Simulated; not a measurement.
# States layer by layer in C/Ni(100)

The density of states of C/Ni(100), projected onto the atoms of each layer (PBE, 6 × 6 k-points in the plane). Symbols along the top name the layers, the dashed line is the Fermi level. The brightest or darkest 1 % of values share one colour.

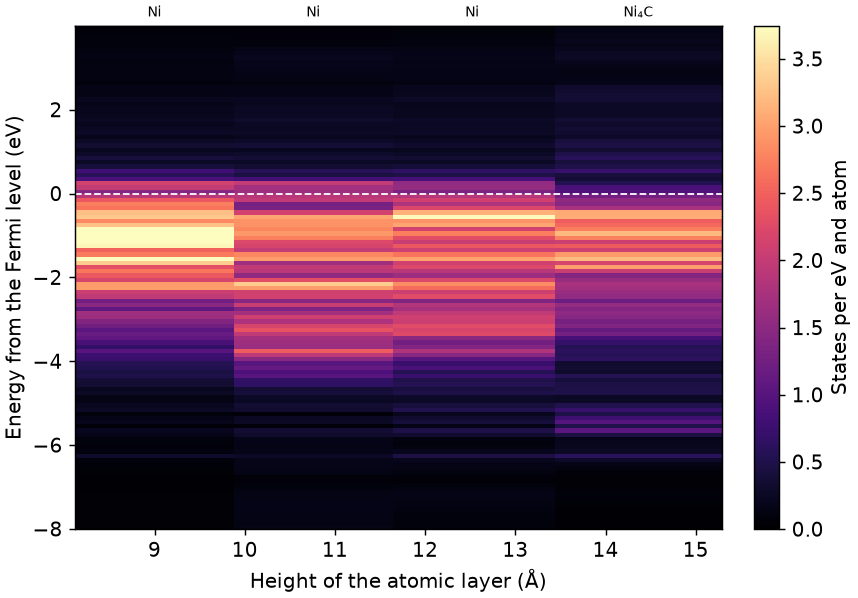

Within 1 eV of the Fermi level the Ni layer at 9.0 Å has the most states, 2.03 per eV and atom, and the Ni₄C layer at 14.4 Å the fewest, 1.45. There is one C atom to 24.8 Å² of surface. C sits on the upper face alone, in hollows; whether it would rather sit elsewhere isn't told here. The lower face is bare.

Unless a measurement is named, the values are calculated.

The run (relaxation of atoms and DOS, PBE, spin-polarised, Ni16C, 17 atoms, k-mesh 6×6×1, cutoff 420 eV) took 16 min on 4 threads of Arm Neoverse V1, shared host.
